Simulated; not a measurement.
# Sc2GaN2: from a guess to a relaxed structure

Where does this trial cell of Sc2GaN2 go when cell and atoms are let free?

Program: an electronic-structure code. Level of theory: DFT PBE, scalar-relativistic, plane waves, PAW. These are calculated values, not measurements.

## (1) Starting point

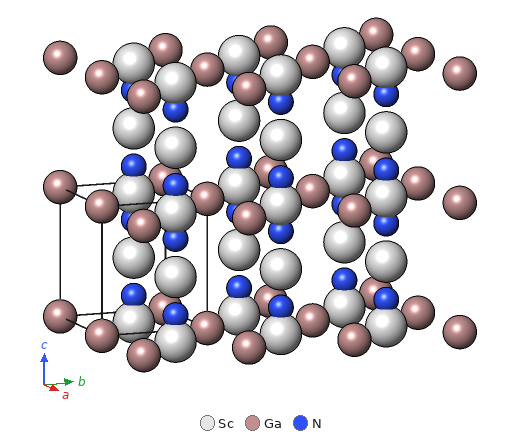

Start, viewed slightly off an axis; scandium white, gallium pink, nitrogen blue. 2×3×2 cells are drawn. Atoms on the faces are drawn again on the opposite ones.

As a file:

```cif
data_structure
_symmetry_space_group_name_H-M 'P 1'
_symmetry_Int_Tables_number 1
_cell_length_a 3.5402
_cell_length_b 3.5402
_cell_length_c 4.1086
_cell_angle_alpha 90.000
_cell_angle_beta 90.000
_cell_angle_gamma 90.000
_cell_volume 51.49
loop_
_atom_site_label
_atom_site_type_symbol
_atom_site_fract_x
_atom_site_fract_y
_atom_site_fract_z
_atom_site_occupancy
Sc1 Sc 0.50000 0.50000 0.50000 1
Sc2 Sc 0.50000 0.50000 0.00000 1
Ga1 Ga 0.00000 0.00000 0.00000 1
N1 N 0.50000 0.50000 0.20546 1
N2 N 0.50000 0.50000 0.79454 1
```

A structure generator made this guess: random cell by space group and Wyckoff sites (P4/mmm, No. 123). The dimensions are guesses.

## (2) The guess as it stands, on a coarse mesh

The input, input.yaml:

```yaml
crystal:
  lattice:
    - [3.54018598, 0.0, 0.0]
    - [0.0, 3.54018598, 0.0]
    - [0.0, 0.0, 4.10861007]
  atoms:
    - { symbol: Sc, position: [0.5, 0.5, 0.5] }
    - { symbol: Sc, position: [0.5, 0.5, 0.0] }
    - { symbol: Ga, position: [0.0, 0.0, 0.0] }
    - { symbol: "N", position: [0.5, 0.5, 0.20546019] }
    - { symbol: "N", position: [0.5, 0.5, 0.79453981] }
basis:
  ecutwfc: 420
kpoints:
  mp_grid: { grid: [6, 6, 4] }
hamiltonian:
  xc: pbe
scf:
  occupations: { method: gaussian, width: 0.1 }
  lower_state_search: "off"
output:
  forces: true
  stress: true
  eigenvalues: true
```

Launch:

```
> dft run input.yaml --threads 1 --pin off --max-ram 2560MiB --backend cpu --events-out ev --progress --plain --runs-dir out
```

The program printed (excerpt; [...] marks lines left out):

```text
[...]
SCF converged after 17 iterations
Free energy (F): -8650.791648 eV
[...]
E sigma→0 (E₀):  -8650.785068 eV
Entropy (-TS):   -0.013160 eV (-2.632 meV/atom)
Fermi energy:    15.354463 eV
[...]
--- Forces (eV/Å), atoms counted from 1 ---
  atom   1  Sc     0.00000000    -0.00000000     0.00000000
  atom   2  Sc    -0.00000000    -0.00000000     0.00000000
  atom   3  Ga    -0.00000000     0.00000000     0.00000000
  atom   4  N      0.00000000     0.00000000   297.73556476
  atom   5  N     -0.00000000     0.00000000  -297.73556476
[...]
--- Stress (GPa, compression-positive) ---
       12.785547      -0.000000       0.000000
       -0.000000      12.785547       0.000000
        0.000000       0.000000    2299.973680
  P = ⅓ Tr σ = 775.1816 GPa (7751.816 kbar)
--- Band table (eV; the first three rows and the last of 30) ---
[...]
```

Run time: 7.5 s. Hardware: 1 thread of Intel Xeon Gold 6455B (Sapphire Rapids), shared host; peak memory 0.4 GiB.

The probe gives pressure 775.2 GPa, largest force 297.74 eV/Å, gap on this mesh none (metal). A guess like this is first relaxed loosely on the coarse mesh.

## (3) Spin check on a coarse mesh

input.yaml, as its differences from that of step 2:

```diff
@@ -9,4 +9,4 @@
     - { symbol: Ga, position: [0.0, 0.0, 0.0] }
-    - { symbol: "N", position: [0.5, 0.5, 0.20546019] }
-    - { symbol: "N", position: [0.5, 0.5, 0.79453981] }
+    - { symbol: "N", position: [0.5, 0.5, 0.20546019], spin: 1.0 }
+    - { symbol: "N", position: [0.5, 0.5, 0.79453981], spin: 1.0 }
 basis:
@@ -24 +24,4 @@
   eigenvalues: true
+  populations: true
+magnetization:
+  spin_polarized: true
```

Launch:

```
> dft run input.yaml --threads 1 --pin off --max-ram 2560MiB --backend cpu --events-out ev --progress --plain --runs-dir out
```

The program printed (excerpt; [...] marks lines left out):

```text
[...]
SCF converged after 19 iterations
Magnetization: 0.0000 μB (22.5000 up, 22.5000 down)
Absolute magnetization: 0.0000 μB (∫|ρ↑−ρ↓|, with the PAW one-centre terms)
Spin contamination: 0.0000 ħ² per cell (⟨S²⟩ above its minimum at these occupations)
[...]
       -0.000000      12.785643       0.000000
        0.000000       0.000000    2299.973532
  P = ⅓ Tr σ = 775.1816 GPa (7751.816 kbar)
--- Band table (eV; the first three rows and the last of 60) ---
[...]
--- Löwdin populations: 5 sites ---
  site symbol       q [e]    m [muB]
     0     Sc     11.0611     0.0000
     1     Sc     11.6840     0.0000
     2     Ga     13.6997     0.0000
     3      N      4.0260     0.0000
     4      N      4.0260     0.0000
  spilling = 0.011185 (of n_electrons = 45.000000)
```

It took 6.4 s on 1 thread of Intel Xeon Gold 6455B (Sapphire Rapids), shared host; peak memory 0.42 GiB.

Per atom:

```tsv
atom	Löwdin electrons
Sc1	11.06
Sc2	11.68
Ga3	13.70
N4	4.03
N5	4.03
```

The Löwdin counts miss 0.50 of the 45 electrons, which the atomic orbitals do not span, so they are no charges.

The same cell is solved with trial moments on N. The largest site moment that stays is 0.00 μB and the cell's total 0.00 μB. The workflow keeps spin only above 0.25 μB on a site, so the next run goes without spin.

(Part 1 of 3 ends here.)
